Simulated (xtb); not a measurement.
**C2H8BPSi (SMILES C=CBP[SiH3]): GFN0-xTB**

Aim: the energy change on altering one bond length of C2H8BPSi at GFN0-xTB, from 2 runs. 

The results are computed with xtb 6.7.1.

18 further runs of the same task are left out: 18 set aside as unsound or not needed.

### 1 Starting point

C2H8BPSi: 13 atoms, total charge 0, spin state singlet. SMILES: `C=CBP[SiH3]`. The shape is that of a GFN2-xTB optimisation. This is one conformer, not always the lowest.

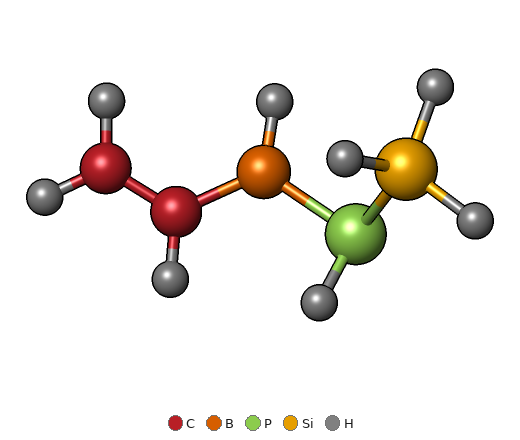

The structure, seen from a chosen angle (carbon red, boron orange, phosphorus green, silicon amber, hydrogen grey).

### 2 Energy and forces at GFN0-xTB

File .CHRG:

```
0
```

File .UHF:

```
0
```

File in.coord:

```
$coord angs
    -0.9573100     2.4313900     1.0367200  C
    -1.1812200     1.1860500     0.6180500  C
    -0.4080600     0.5116700    -0.5369700  B
    -0.5439600    -1.3044800    -0.8510800  P
     1.5472300    -2.0521700    -0.7347200  Si
    -1.4748300     2.8697200     1.8775300  H
    -0.2281600     3.0608600     0.5520500  H
    -1.9231400     0.6071700     1.1631500  H
     0.2364200     1.1462800    -1.2846500  H
    -1.0325200    -1.7698200     0.3555800  H
     1.4598200    -3.5052800    -0.8735800  H
     2.2813400    -1.4543700    -1.8482700  H
     2.2243900    -1.7270100     0.5261800  H
$end
```

Started as:

```sh
xtb in.coord --gfn 0 --grad --parallel 1 | tee in.out
```

What it wrote:

```text
* xtb version 6.7.1
[...]
          :  # basis functions                  48          :
[...]
          :  # electrons                        28          :
[...]
 Zeroth order Hamiltonian       ...        0 min,  0.000 sec ( 11.667%)
[...]
         ::                     SUMMARY                     ::
         :::::::::::::::::::::::::::::::::::::::::::::::::::::
         :: total energy             -14.223577306271 Eh    ::
         :: gradient norm              0.023370434455 Eh/a0 ::
         :: HOMO-LUMO gap              2.621262146978 eV    ::
         ::.................................................::
         :: H0 energy                -14.376689871438 Eh    ::
         :: repulsion energy           0.211760471662 Eh    ::
         :: electrostat energy        -0.042094943385 Eh    ::
         :: -> Gsolv                   0.000000000000 Eh    ::
         ::    -> Gsasa                0.000000000000 Eh    ::
         ::    -> Gshift               0.000000000000 Eh    ::
         :: dispersion energy         -0.003679944763 Eh    ::
         :: short-range corr.         -0.012873018347 Eh    ::
         :: add. restraining           0.000000000000 Eh    ::
         :: total charge               0.000000000000 e     ::
         :::::::::::::::::::::::::::::::::::::::::::::::::::::
[...]
        14        2.0000           -0.3950702             -10.7504 (HOMO)
        15                         -0.2987406              -8.1291 (LUMO)
[...]
     #   Z          covCN         q      C6AA      α(0)
     1   6 C        2.835    -0.355    40.256    10.364
     2   6 C        2.823    -0.068    31.313     9.140
     3   5 B        2.800    -0.122    40.387    10.358
     4  15 P        2.879     0.043   162.045    22.817
     5  14 Si       3.684     0.425   140.046    21.881
     6   1 H        0.926     0.139     1.466     1.893
     7   1 H        0.926     0.147     1.411     1.857
     8   1 H        0.925     0.090     1.882     2.145
     9   1 H        0.938     0.062     2.179     2.308
    10   1 H        0.977    -0.022     3.459     2.906
    11   1 H        0.919    -0.117     6.182     3.889
    12   1 H        0.919    -0.114     6.097     3.862
    13   1 H        0.917    -0.108     5.836     3.778
[...]
          | TOTAL ENERGY              -14.223577306271 Eh   |
          | GRADIENT NORM               0.023370434455 Eh/α |
          | HOMO-LUMO GAP               2.621262146978 eV   |
           -------------------------------------------------
[...]
```

Standard error:

```text
normal termination of xtb
```

It took 0.038 s on 1 thread of AMD EPYC 9R45 (Zen 5), shared host.

### 3 The distorted shape at the same level

File coord:

```
$coord
     -2.783360601426      3.635275594573      3.089437652106  c
     -3.206489177991      1.281924062532      2.298266015509  c
     -1.745428527475      0.007530558607      0.115594547043  b
     -2.002242307812     -3.424495542632     -0.477987325963  p
      1.949534066744     -4.837424868754     -0.258098794101  si
     -3.761331665443      4.463599246780      4.678338274952  h
     -1.405466797655      4.824801498241      2.173544091283  h
     -4.608514784373      0.187999403508      3.328355726042  h
      0.446769050384      2.166155262136     -2.427636666000  h
     -2.925486903259     -4.303860697466      1.802269599578  h
      1.784353106191     -7.583404797709     -0.520506163767  h
      3.336800912093     -3.707746591453     -2.362403320178  h
      3.229181009296     -4.222961522071      2.124656876439  h
$end
```

Started as:

```sh
xtb --gfn0 --grad --json -P 1 -- coord > coord.out
```

What it wrote:

```text
* xtb version 6.7.1
[...]
[WARNING] Please study the warnings concerning your input carefully
-1- prog_main_parseArguments: The use of '--gfn0' is discouraged, please use '--gfn 0' next time
########################################################################
[...]
          :  # basis functions                  48          :
[...]
          :  # electrons                        28          :
[...]
 Zeroth order Hamiltonian       ...        0 min,  0.000 sec ( 11.709%)
[...]
         ::                     SUMMARY                     ::
         :::::::::::::::::::::::::::::::::::::::::::::::::::::
         :: total energy             -14.164897950294 Eh    ::
         :: gradient norm              0.055793807375 Eh/a0 ::
         :: HOMO-LUMO gap              2.626867471285 eV    ::
         ::.................................................::
         :: H0 energy                -14.305715425085 Eh    ::
         :: repulsion energy           0.197597634375 Eh    ::
         :: electrostat energy        -0.039814660051 Eh    ::
         :: -> Gsolv                   0.000000000000 Eh    ::
         ::    -> Gsasa                0.000000000000 Eh    ::
         ::    -> Gshift               0.000000000000 Eh    ::
         :: dispersion energy         -0.004118205876 Eh    ::
         :: short-range corr.         -0.012847293658 Eh    ::
         :: add. restraining           0.000000000000 Eh    ::
         :: total charge               0.000000000000 e     ::
         :::::::::::::::::::::::::::::::::::::::::::::::::::::
[...]
        14        2.0000           -0.3968801             -10.7997 (HOMO)
        15                         -0.3003445              -8.1728 (LUMO)
[...]
     #   Z          covCN         q      C6AA      α(0)
     1   6 c        2.835    -0.337    39.597    10.279
     2   6 c        2.823    -0.120    32.727     9.344
     3   5 b        1.862    -0.005    56.330    14.863
     4  15 p        2.879     0.032   162.549    22.853
     5  14 si       3.684     0.424   140.071    21.883
     6   1 h        0.926     0.139     1.471     1.896
     7   1 h        0.926     0.149     1.398     1.849
     8   1 h        0.925     0.098     1.800     2.098
     9   1 h        0.000    -0.025     8.791     5.422
    10   1 h        0.977    -0.024     3.506     2.926
    11   1 h        0.919    -0.114     6.100     3.863
    12   1 h        0.919    -0.110     5.936     3.810
    13   1 h        0.917    -0.107     5.801     3.767
[...]
          | TOTAL ENERGY              -14.164897950294 Eh   |
          | GRADIENT NORM               0.055793807375 Eh/α |
          | HOMO-LUMO GAP               2.626867471285 eV   |
           -------------------------------------------------
[...]
```

Standard error:

```text
normal termination of xtb
```

Run time: 0.034 s. Hardware: 1 thread of AMD EPYC 9R45 (Zen 5), shared host.

### 4 Outcome

At GFN0-xTB:

| quantity | value |
| --- | --- |
| first shape: total energy | -14.22358 Eh |
| first shape: dipole moment | 1.50 D |
| first shape: HOMO energy | -10.75 eV |
| first shape: LUMO energy | -8.13 eV |
| first shape: HOMO–LUMO gap | 2.62 eV |
| first shape: dispersion energy | -9.66 kJ/mol |
| first shape: largest force on an atom | 0.651 eV/Å |
| first shape: mean polarisability (D4 model) | 97.2 bohr³ |
| distorted shape: total energy | -14.16490 Eh |
| distorted shape: dipole moment | 6.55 D |
| distorted shape: HOMO energy | -10.80 eV |
| distorted shape: LUMO energy | -8.17 eV |
| distorted shape: HOMO–LUMO gap | 2.63 eV |
| distorted shape: dispersion energy | -10.81 kJ/mol |
| distorted shape: largest force on an atom | 1.576 eV/Å |
| distorted shape: mean polarisability (D4 model) | 104.9 bohr³ |
| energy change with the B3–H9 bond stretched from 1.174 to 2.112 Å | 1.597 eV |

With the B3–H9 bond stretched from 1.174 to 2.112 Å the energy rises by 1.60 eV (37 kcal/mol). The first shape isn't relaxed at this level, so the change isn't measured from a minimum. The largest force (first shape) is 0.65 eV/Å: the shape isn't a stationary point for this species at this level.
